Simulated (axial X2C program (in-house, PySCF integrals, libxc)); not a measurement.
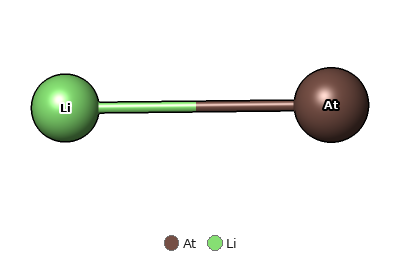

*The molecule at the reference distance of 2.821 Å.*

# Relativistic diatomic calculation for AtLi⁺

AtLi⁺, single determinant with M_S = 1/2 and |Λ| = 1. Computed at this level: PBE0, spin-free X2C-1e, At dyall-cv3z, Li dyall-cv3z (cores contracted) (axial X2C program (in-house, PySCF integrals, libxc)).

**Summary**

- outcome: converged
- bond length rₑ: 2.784 Å
- ωₑ: 293.1 cm⁻¹
- energy at the minimum: −22880.95308 hartree
- depth below the fragments: 0.77 eV
- largest ⟨S²⟩ along the curve: 0.75
- hardware: 1 thread of Arm Neoverse V1, 24 GiB of memory available, shared host
- wall time: 5.6 s
- peak memory: 0.41 GiB

**Input**
```
{"zs": [85, 3], "q": 1, "bas": ["dyall-cv3z", "dyall-cv3z"], "levels": ["PBE0", "HF", "B97-3"], "cc": true, "r0": 2.8, "thr": -1.0, "nmax": 90, "npts": 10, "nst": 2, "ntry": 6}
```

The line is the task of a batch: nuclear charges, charge, bases, the levels to run, a first guess of the distance and further settings. This report covers PBE0 without spin-orbit coupling. The log is that of the reference distance 2.821 Å.

The run was one of a batch that the task file lists, launched with:
```bash
python <driver script> task.json out
```

**Output**
```
spin-free X2C-1e  PBE0
basis functions 189  fitting functions 1005  grid points 5085
iter        total energy     max residual
   1     -22880.928700876     6.15e+00
   2     -22880.953024903     3.48e-03
   3     -22880.953029433     1.84e-03
   4     -22880.953030757     2.44e-04
   5     -22880.953030925     7.46e-05
   6     -22880.953030938     2.79e-05
   7     -22880.953030940     8.05e-06
converged
one-electron -31307.51853526  Coulomb 8801.36709017  exact exchange -104.09655155  xc functional -318.53920259  nuclear repulsion 47.83416830
```

**The points of the curve**

```csv
R (Å),E (hartree),"dipole (D; origin at the first atom, positive when the second is positive)",highest filled (eV),lowest empty (eV)
2.454,−22880.946610,8.35,−12.85,−10.75
2.567,−22880.950640,8.87,−12.70,−10.60
2.652,−22880.952270,9.28,−12.60,−10.49
2.736,−22880.952977,9.69,−12.49,−10.39
2.821,−22880.953031,10.12,−12.39,−10.29
2.920,−22880.952473,10.64,−12.27,−10.17
3.018,−22880.951434,11.17,−12.16,−10.06
3.145,−22880.949690,11.86,−12.01,−9.91
3.301,−22880.947189,12.74,−11.84,−9.74
3.526,−22880.943419,14.04,−11.60,−9.50
```

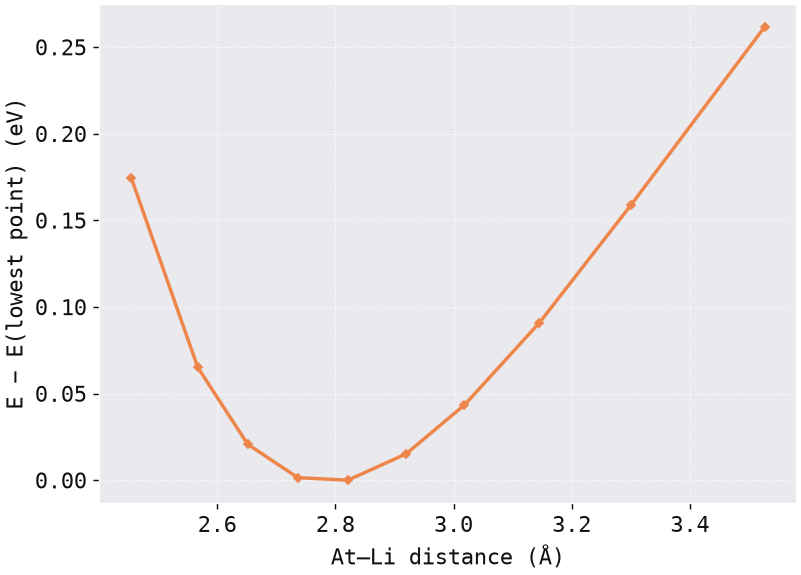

*Energy at 10 bond lengths, for one set of occupations held fixed; the line joins the points.*

A polynomial of degree 6 through 9 points gives rₑ = 2.784 Å, ωₑ = 293.1 cm⁻¹, ωₑxₑ = 3.5 cm⁻¹ and Bₑ = 0.3203 cm⁻¹. The minimum lies 0.77 eV below At + Li⁺, each computed as one determinant at the same level.

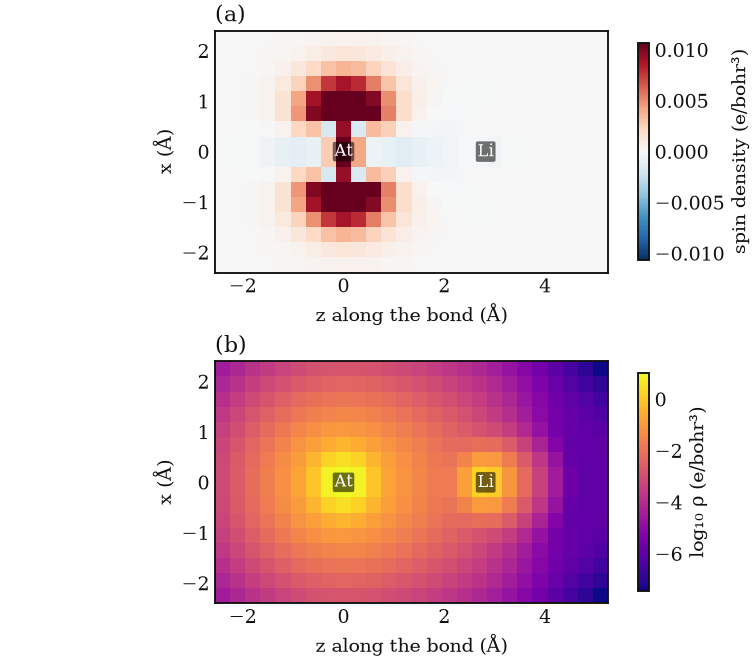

*(a) spin density; (b) electron density on a logarithmic scale, in a plane that holds the axis, at 2.82 Å, on points 0.3 Å apart (one half computed, the other mirrored); the structure near the nuclei is finer than these points.*

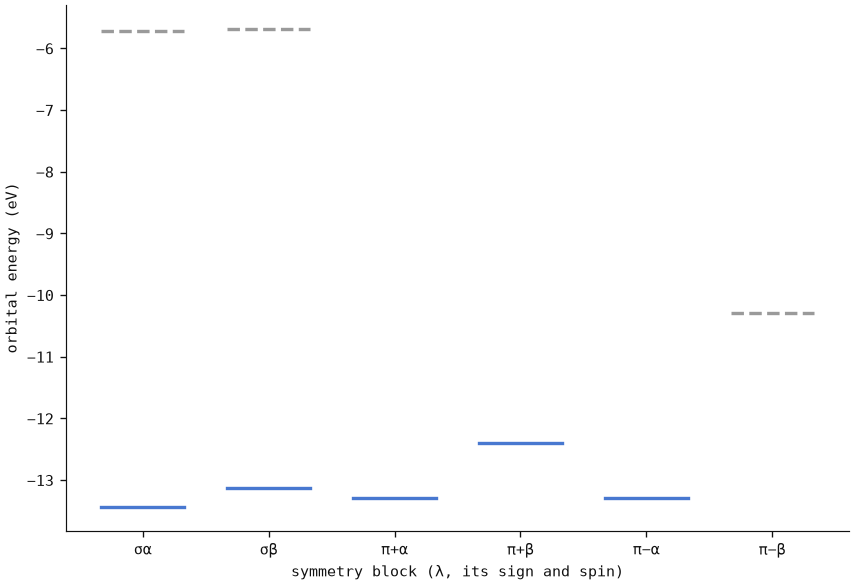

*Orbital energies near the frontier at 2.82 Å, filled (solid) and empty (dashed); a label such as π−α means λ = −1 and α spin.*

The highest filled orbital (π+β; 95 % At p, 2 % Li p) lies at −12.39 eV, the lowest empty one (π−β; 94 % At p, 3 % Li p) at −10.29 eV.
